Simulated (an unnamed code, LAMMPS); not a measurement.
# Convergence of a linear-scaling basis for 33Li2O-67Al2O3 (mol %) with crystalline order left by the classical run (65 atoms), part 3 of 4

Wanted: errors and times of a linear-scaling basis for 33Li2O-67Al2O3 (mol %) with crystalline order left by the classical run (65 atoms). A setting counts as converged where the r.m.s. difference of forces stays under 1 % of the r.m.s. force.

unnamed code; Kohn-Sham DFT, PBE, PAW (set soft_2), plane waves.

The cell: 10 Li, 20 Al and 35 O. The quench rate of 50 K/ps far exceeds what a furnace or splat quench reaches. The network of bonds at the start is that of the classical potential that made the cell. The Brillouin zone is sampled at Γ only, in a cell whose shortest periodic width is 8 Å.

So far. Step 11 (Support functions medium, radius 3.95 Å): Forces differ from the reference by 0.78 meV/Å r.m.s., 0.094 % of their size, well within a tolerance of 1 %; the energy by -4.1 meV/atom. It took 3.4 min and 12 cycles; the reference's time can't be set against it, since the two runs asked for unlike analyses.

### 12. Another try, on a changed input

A doubtful change is made on purpose, to see how the program answers.

This step: Kohn-Sham DFT, PBE, PAW (set soft_2), plane waves (unnamed code).

input.yaml reads:

```yaml
crystal:
  lattice:
    - [8.27426, 0.0, 0.0]
    - [0.0, 8.27426, 0.0]
    - [0.0, 0.0, 8.27426]
  atoms:
    - { symbol: Li, position: [0.03947, 0.51026, 0.80814], spin: 2.0 }
    - { symbol: Li, position: [0.81433, 0.65594, 0.69163] }
    - { symbol: Li, position: [0.06877, 0.81274, 0.19299] }
    - { symbol: Li, position: [0.35028, 0.67826, 0.36123] }
    - { symbol: Li, position: [0.84041, 0.99403, 0.0513] }
    - { symbol: Li, position: [0.34494, 0.99562, 0.38388] }
    - { symbol: Li, position: [0.82433, 0.05719, 0.36738] }
    - { symbol: Li, position: [0.56623, 0.49938, 0.86706] }
    - { symbol: Li, position: [0.34388, 0.9822, 0.05625] }
    - { symbol: Li, position: [0.46006, 0.99174, 0.57934] }
    - { symbol: Al, position: [0.81589, 0.98957, 0.69374] }
    - { symbol: Al, position: [0.08825, 0.80704, 0.52075] }
    - { symbol: Al, position: [0.83652, 0.32671, 0.03677] }
    - { symbol: Al, position: [0.09721, 0.82787, 0.87624] }
    - { symbol: Al, position: [0.32112, 0.33302, 0.36478] }
    - { symbol: Al, position: [0.58486, 0.51504, 0.52786] }
    - { symbol: Al, position: [0.5647, 0.83518, 0.88148] }
    - { symbol: Al, position: [0.08062, 0.14929, 0.20055] }
    - { symbol: Al, position: [0.71301, 0.82333, 0.36918] }
    - { symbol: Al, position: [0.55642, 0.16649, 0.8662] }
    - { symbol: Al, position: [0.11105, 0.16152, 0.86451] }
    - { symbol: Al, position: [0.83175, 0.66985, 0.0343] }
    - { symbol: Al, position: [0.95151, 0.48847, 0.36133] }
    - { symbol: Al, position: [0.57307, 0.15676, 0.21242] }
    - { symbol: Al, position: [0.33566, 0.66368, 0.69794] }
    - { symbol: Al, position: [0.33434, 0.33567, 0.69534] }
    - { symbol: Al, position: [0.56488, 0.51895, 0.19027] }
    - { symbol: Al, position: [0.8184, 0.33004, 0.69076] }
    - { symbol: Al, position: [0.09376, 0.15257, 0.54047] }
    - { symbol: Al, position: [0.21308, 0.49105, 0.03597] }
    - { symbol: O, position: [0.55338, 0.34258, 0.35087] }
    - { symbol: O, position: [0.81929, 0.47532, 0.52834] }
    - { symbol: O, position: [0.57366, 0.02575, 0.04055] }
    - { symbol: O, position: [0.34439, 0.50684, 0.19513] }
    - { symbol: O, position: [0.85336, 0.18855, 0.18891] }
    - { symbol: O, position: [0.60835, 0.99101, 0.74325] }
    - { symbol: O, position: [0.60716, 0.32892, 0.04918] }
    - { symbol: O, position: [0.8342, 0.82591, 0.20408] }
    - { symbol: O, position: [0.08571, 0.00046, 0.0232] }
    - { symbol: O, position: [0.09238, 0.32547, 0.36382] }
    - { symbol: O, position: [0.31033, 0.18429, 0.53574] }
    - { symbol: O, position: [0.56029, 0.67144, 0.70942] }
    - { symbol: O, position: [0.83343, 0.82256, 0.86471] }
    - { symbol: O, position: [0.58162, 0.00029, 0.36063] }
    - { symbol: O, position: [0.33031, 0.81742, 0.87148] }
    - { symbol: O, position: [0.07006, 0.65485, 0.02679] }
    - { symbol: O, position: [0.83962, 0.84573, 0.54081] }
    - { symbol: O, position: [0.35522, 0.49001, 0.54352] }
    - { symbol: O, position: [0.10281, 0.69332, 0.70524] }
    - { symbol: O, position: [0.59662, 0.64515, 0.36863] }
    - { symbol: O, position: [0.83305, 0.48025, 0.8652] }
    - { symbol: O, position: [0.8273, 0.50514, 0.18689] }
    - { symbol: O, position: [0.06727, 0.65933, 0.37308] }
    - { symbol: O, position: [0.07273, 0.0127, 0.71747] }
    - { symbol: O, position: [0.33924, 0.18597, 0.84999] }
    - { symbol: O, position: [0.08336, 0.00629, 0.37762] }
    - { symbol: O, position: [0.32589, 0.49697, 0.85054] }
    - { symbol: O, position: [0.58315, 0.33063, 0.69562] }
    - { symbol: O, position: [0.60515, 0.66909, 0.03623] }
    - { symbol: O, position: [0.82203, 0.17218, 0.86542] }
    - { symbol: O, position: [0.32521, 0.16823, 0.20552] }
    - { symbol: O, position: [0.8668, 0.16644, 0.56355] }
    - { symbol: O, position: [0.3123, 0.8165, 0.53436] }
    - { symbol: O, position: [0.08902, 0.31887, 0.02554] }
    - { symbol: O, position: [0.08877, 0.31635, 0.70278] }
kpoints:
  mp_grid: { grid: [1, 1, 1] }
hamiltonian:
  xc: pbe
scf:
  occupations: { method: fermi_dirac, width: 0.05 }
  max_iter: 100
output:
  forces: true
```

The run is started by

```
$ dft run input.yaml --threads 4 --pin off --max-ram 8192MiB --backend cpu --events-out ev --progress --plain --runs-dir out
```

Numbers of over 12 decimals in the logs are rounded to 6 here.

What it wrote:

```text
Error: inconsistent input (magnetization.spin_polarized): false but per-atom `spin:`, `per_species`, `initial_magnetization`, `magnetic_field`, or `spin_locking` is set
```

Wall time 0.04 s (4 threads of Arm Neoverse N1, shared host); peak memory 0.031 GiB.

The run ended with an error.

The program's message: “Error: inconsistent input (magnetization.spin_polarized): false but per-atom `spin:`, `per_species`, `initial_magnetization`, `magnetic_field`, or `spin_locking` is set”

The fault in the input: a moment without spin polarisation (crystal.atoms[0].spin = 2.0). The fix is to switch spin polarisation on, or take the moment out.

### 13. With basis.ecutrho_ratio = 9

Changed here: basis.ecutrho_ratio = 9.

input.yaml reads:

```yaml
crystal:
  lattice:
    - [8.27426, 0.0, 0.0]
    - [0.0, 8.27426, 0.0]
    - [0.0, 0.0, 8.27426]
  atoms:
    [... the 65 atom lines of step 3 ...]
kpoints:
  mp_grid: { grid: [1, 1, 1] }
hamiltonian:
  xc: pbe
scf:
  occupations: { method: fermi_dirac, width: 0.05 }
output:
  forces: true
  stress: true
  populations: true
  dos:
    method: { smearing: { sigma: 0.08 } }
    de: 0.1
    projected: { site_lists: { Al: [Al], Li: [Li], O: [O] } }
  eigenvalues: true
basis:
  ecutrho_ratio: 9
```

What it wrote:

```text
[...]
Crystal: 65 atoms, lattice volume = 566.484 Å³
Basis set: ecut = 420 eV, 11067 PW (Γ), exchange–correlation on 180×180×180 points (8 copies of the dense FFT grid, shifted against one another)
Bands: 215, of which v1, the nominal top of the filled ones, is band 150 counted from 1 (149 counted from 0)
Symmetry: 1 space group operations
[...]
k-points: 1
[...]
SCF iter   1: F=—  HF=-32742.762092 eV  |F-HF|=—  |Δ(HF+E_count)|=         —  Δρ=2.91e-3  dr2=5.05e-2  ethr=1.77e-3  ⟨swp⟩=6.0  Hψ=964  notcnv=0  defer=47
[...]
SCF iter   8: F=—  HF=-32742.757843 eV  |F-HF|=—  |Δ(HF+E_count)|=   2.94e-7  Δρ=6.57e-6  dr2=2.08e-7  ethr=7.37e-10  ⟨swp⟩=2.0  Hψ=293  notcnv=0  defer=61
SCF iter   9: F=-32742.757843 eV  HF=-32742.757843 eV  |F-HF|=8.25e-9  |Δ(HF+E_count)|=   6.77e-8  Δρ=1.52e-6  dr2=1.23e-8  ethr=3.33e-11  ⟨swp⟩=19.0  Hψ=1363  notcnv=0
SCF 1 converged in 9 iterations: F = -32742.757843 eV  dr2 = 1.23e-8
[...]
SCF converged after 9 iterations
Free energy (F): -32742.757843 eV
[...]
Internal energy: -32742.757843 eV  (E = F + TS)
E sigma→0 (E₀):  -32742.757843 eV
Fermi energy:    9.017019 eV
[...]
Σ components = -32742.757843   (vs F -32742.757843, Δ=0.00e0)
--- Forces (eV/Å), atoms counted from 1 ---
  atom   1  Li     0.53966537    -0.05190907    -0.51990371
  atom   2  Li     0.06142695     0.38427330     0.12371746
  atom   3  Li    -0.71765836    -0.23778817     0.86925705
  atom   4  Li    -0.52396027    -0.45593053     0.31021190
[...]
atom  65  O      0.26945755     0.06855211     0.23227079
  max |Σ_I F_I| component: 2.88e-5 eV/Å
--- Stress (GPa, compression-positive) ---
        0.236971       1.312112       1.996108
        1.312104      10.325803      -1.245769
        1.996116      -1.245772      11.279814
  P = ⅓ Tr σ = 7.2809 GPa (72.809 kbar)
--- Band table (eV) ---
[...]
--- Löwdin populations: 65 sites ---
  site symbol       q [e]
     0     Li      2.1702
     1     Li      2.1787
     2     Li      2.1706
[...]
64      O      6.8508
  spilling = 0.008707 (of n_electrons = 300.000000)
```

Run time: 11 s. Hardware: 4 threads; peak memory 1.1 GiB.

Forces differ from the reference by 0.008 meV/Å r.m.s., 9.0e-4 % of their size, well within a tolerance of 1 %.

### 14. Cost against change

Differences are against the plane-wave reference (Kohn-Sham DFT, PBE, PAW (set soft_2), plane waves), whose r.m.s. force component is 0.830 eV/Å. Energies are set beside the reference only for runs with its functional, potentials and electron count. Times are for 4 threads of Arm Neoverse N1, shared host. The reference's time includes the DOS, the stress and grids, which some other runs skip.

| run | Δ force, r.m.s. (meV/Å) | share of r.m.s. force (%) | Δ energy (meV/atom) | Δ pressure (GPa) | Δ gap (eV) | cycles | time | host memory (GiB) |
| --- | --- | --- | --- | --- | --- | --- | --- | --- |
| reference | - | - | - | - | - | 9 | 8.9 s | 0.68 |
| support functions low | 0.792 | 0.0955 | -4.06 | - | -0.001 | 11 | 1.7 min | 2.2 |
| support functions medium | 0.778 | 0.0938 | -4.06 | - | -1.0e-4 | 12 | 1.9 min | 2.2 |
| support functions high | 0.753 | 0.0907 | -4.16 | - | 7.0e-4 | 20 | 13 min | 6.3 |
| support functions medium, radius 3.19 Å | 0.785 | 0.0946 | -4.06 | - | 0 | 12 | 1.7 min | 2.0 |
| support functions medium, radius 3.42 Å | 0.777 | 0.0937 | -4.06 | - | -1.0e-4 | 12 | 2.1 min | 2.4 |
| support functions medium, radius 3.62 Å | 0.777 | 0.0937 | -4.06 | - | 0 | 12 | 2.5 min | 2.6 |
| support functions medium, radius 3.95 Å | 0.78 | 0.094 | -4.06 | - | 0 | 12 | 3.4 min | 3.1 |
| basis.ecutrho_ratio = 9 | 0.008 | 9.0e-4 | -0.0032 | 1.0e-4 | 0 | 9 | 11 s | 1.1 |

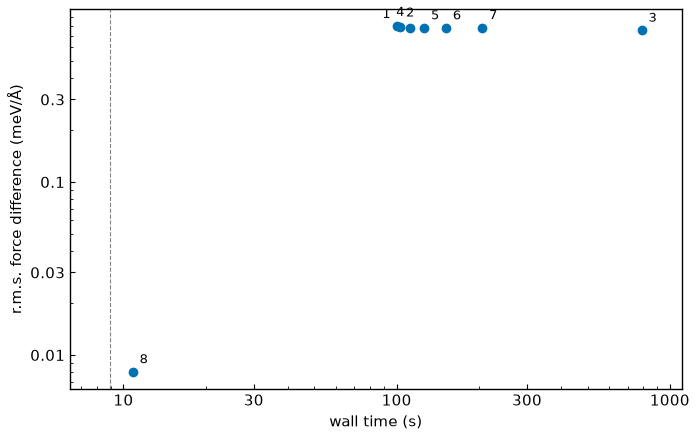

Force difference from the reference against wall time; the dashed line marks the reference's time. Points: 1 support functions low; 2 support functions medium; 3 support functions high; 4 support functions medium, radius 3.19 Å; 5 support functions medium, radius 3.42 Å; 6 support functions medium, radius 3.62 Å; 7 support functions medium, radius 3.95 Å; 8 basis.ecutrho_ratio = 9.

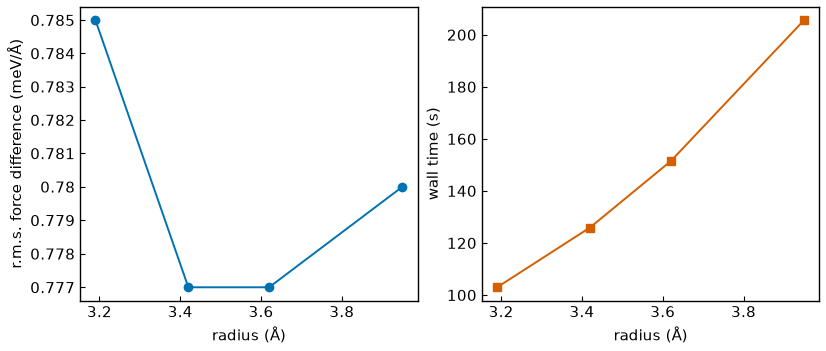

Force difference and time against the radius.

### 15. The reference in detail

The comparisons rest on this run, so its electronic structure is set out here.

Neighbours are counted within 2.49 Å (O-Al), 2.58 Å (O-Li).

Length of the force by element and coordination:

| element | coordination | atoms | mean length of the force (eV/Å) | spread | least | most |
| --- | --- | --- | --- | --- | --- | --- |
| Al | all | 20 | 1.59 | 0.743 | 0.420 | 3.43 |
| Al | 4 | 3 | 1.15 | 0.542 | 0.420 | 1.71 |
| Al | 6 | 17 | 1.66 | 0.748 | 0.600 | 3.43 |
| Li | all | 10 | 0.828 | 0.324 | 0.408 | 1.59 |
| Li | 4 | 1 | 0.700 | 0 | 0.700 | 0.700 |
| Li | 5 | 4 | 0.917 | 0.145 | 0.761 | 1.15 |
| Li | 6 | 5 | 0.782 | 0.425 | 0.408 | 1.59 |
| O | all | 35 | 1.24 | 0.575 | 0.362 | 2.85 |
| O | 4 | 12 | 1.32 | 0.445 | 0.618 | 2.15 |
| O | 5 | 18 | 1.32 | 0.648 | 0.362 | 2.85 |
| O | 6 | 5 | 0.759 | 0.242 | 0.419 | 1.03 |

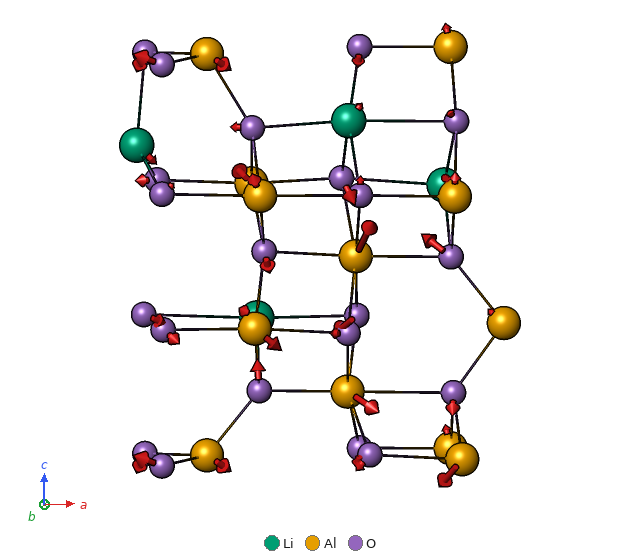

Forces as arrows; the longest in the cell is 3.43 eV/Å. Drawn is a slice 4 Å thick, seen along the normal of the ac plane.

Löwdin charges by element and coordination (they lack the spilled electrons, 0.040 e an atom on average):

| element | coordination | atoms | mean charge (e) | spread | least | most |
| --- | --- | --- | --- | --- | --- | --- |
| Al | all | 20 | 1.25 | 0.0434 | 1.18 | 1.37 |
| Al | 4 | 3 | 1.32 | 0.0496 | 1.25 | 1.37 |
| Al | 6 | 17 | 1.23 | 0.0255 | 1.18 | 1.28 |
| Li | all | 10 | 0.829 | 0.0148 | 0.806 | 0.857 |
| Li | 4 | 1 | 0.816 | 0 | 0.816 | 0.816 |
| Li | 5 | 4 | 0.831 | 0.0162 | 0.806 | 0.850 |
| Li | 6 | 5 | 0.83 | 0.0137 | 0.820 | 0.857 |
| O | all | 35 | -0.874 | 0.0483 | -1.01 | -0.801 |
| O | 4 | 12 | -0.861 | 0.0393 | -0.935 | -0.801 |
| O | 5 | 18 | -0.882 | 0.0541 | -1.01 | -0.806 |
| O | 6 | 5 | -0.874 | 0.038 | -0.924 | -0.810 |

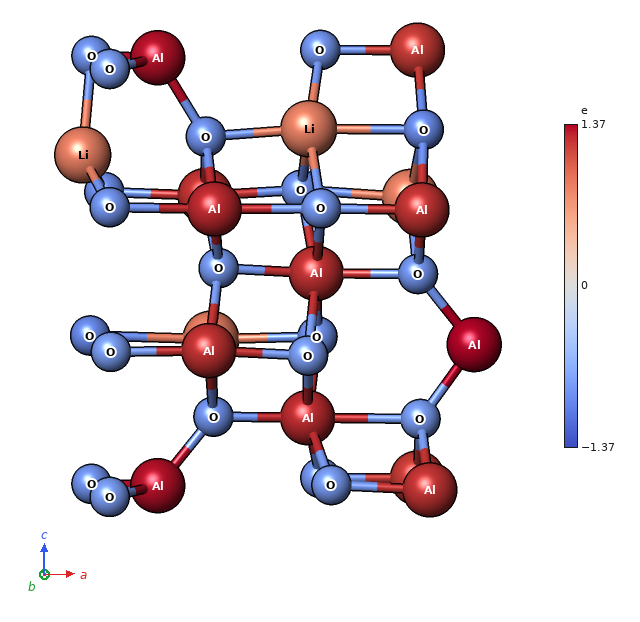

Atoms coloured by Löwdin charge. Drawn is a slice 4 Å thick, seen along the normal of the ac plane.

Density of states as counts of states in windows of 1 eV (from the Fermi level), total and the larger projections:

| from (eV) | to (eV) | total | O p | Al p |
| --- | --- | --- | --- | --- |
| -18 | -10 | 0.0 | 0.0 | 0.0 |
| -10 | -9 | 1.4 | 1.0 | 0.1 |
| -9 | -8 | 19.6 | 14.5 | 1.4 |
| -8 | -7 | 28.1 | 21.6 | 3.6 |
| -7 | -6 | 28.4 | 22.7 | 3.5 |
| -6 | -5 | 27.3 | 23.3 | 2.4 |
| -5 | -4 | 42.1 | 39.0 | 1.6 |
| -4 | -3 | 42.9 | 41.0 | 0.7 |
| -3 | -2 | 20.1 | 19.6 | 0.2 |
| -2 | -1 | 0.1 | 0.1 | 0.0 |
| -1 | 1 | 0.0 | 0.0 | 0.0 |
| 1 | 2 | 0.4 | 0.0 | 0.0 |
| 2 | 3 | 1.6 | 0.1 | 0.1 |
| 3 | 4 | 2.0 | 0.1 | 0.2 |
| 4 | 5 | 4.0 | 0.5 | 1.3 |

Between -26 and -18 eV lie 70 more states.

The stored curve holds about 280 of the 300 electrons; the rest, give or take the few that broadening carries across the Fermi level, lie in deeper levels below its range.

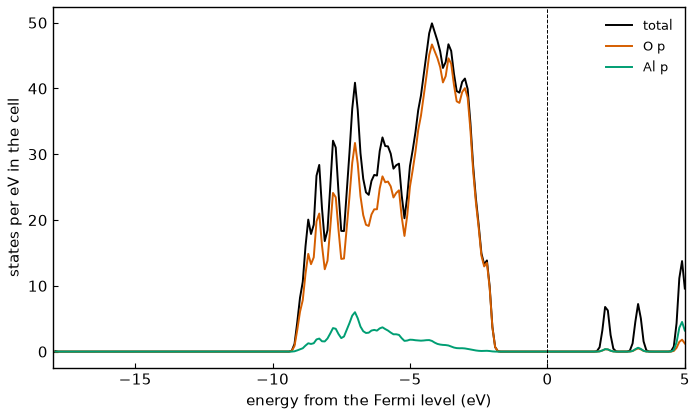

Total and projected density of states, with the broadening of the input.

The levels nearest the highest filled one (over half full), pooled over k-points and spins:

| level less the highest filled one (eV) | occupation |
| --- | --- |
| -0.533 | 2 |
| -0.504 | 2 |
| -0.371 | 2 |
| -0.298 | 2 |
| -0.099 | 2 |
| 0 | 2 |
| 4.28 | 0 |
| 5.45 | 0 |
| 6.99 | 0 |
| 7.05 | 0 |
| 7.33 | 0 |
| 7.47 | 0 |

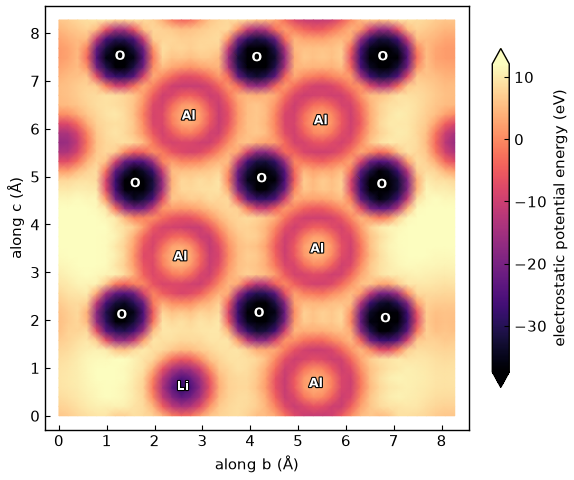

Electrostatic potential energy in the bc plane at fractional x = 0.088, with atoms of Li and Al and O within 0.2 Å of it. With pseudopotentials it is smooth inside the atoms' cores, unlike the true potential. The map starts off the cell's origin, so that atoms lie inside it.

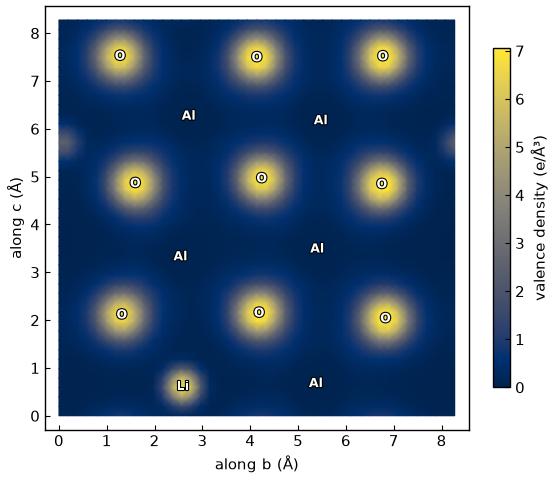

Valence density in the bc plane at fractional x = 0.088, with atoms of Li and Al and O within 0.2 Å of it. It is the smooth field of the valence electrons, not physical close to the nuclei. The map starts off the cell's origin, so that atoms lie inside it.

Mean Löwdin charges: Al +1.25, Li +0.83, O -0.87 e (they miss 0.87 % of the electrons, so they add up to more than the cell's charge).

(Part 3 of 4 ends here.)

[Logs are printed without paths, hosts, clocks, repeated set-up lines and the standing remarks that a program may print on its own settings, such as how far it seeks lower states.]

[Hosts, paths, dates, database ids (printed as entryN), source tags and the programs' standing remarks are cut or masked in the printed files.]
